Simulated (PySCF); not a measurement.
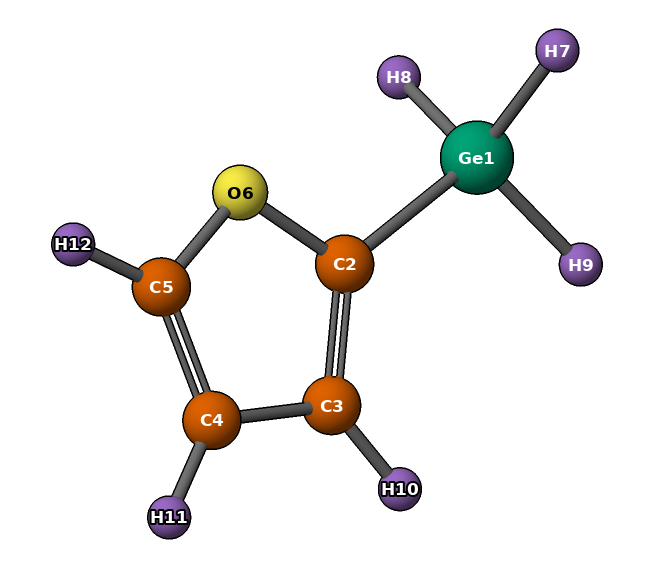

The questions are on isotropic NMR shieldings of the H atoms. The geometry was computed by an optimisation with PBE0-D3(BJ)/def2-SVP. No frequency run is at hand to confirm it as a minimum. Properties computed with GIAO PBE0/pcSseg-1 NMR shielding, non-relativistic, IEF-PCM dimethylsulfoxide (PySCF 2.14.0).

List the isotropic NMR shieldings of the H atoms.

```csv
atom,σ (ppm)
H7,26.76
H8,26.76
H9,26.84
H10,24.05
H11,24.42
H12,23.29
```

Timing: the PBE0/pcSseg-1 NMR shielding run behind this (12 atoms in its input) took 39 s of wall time on one thread (processor not recorded).
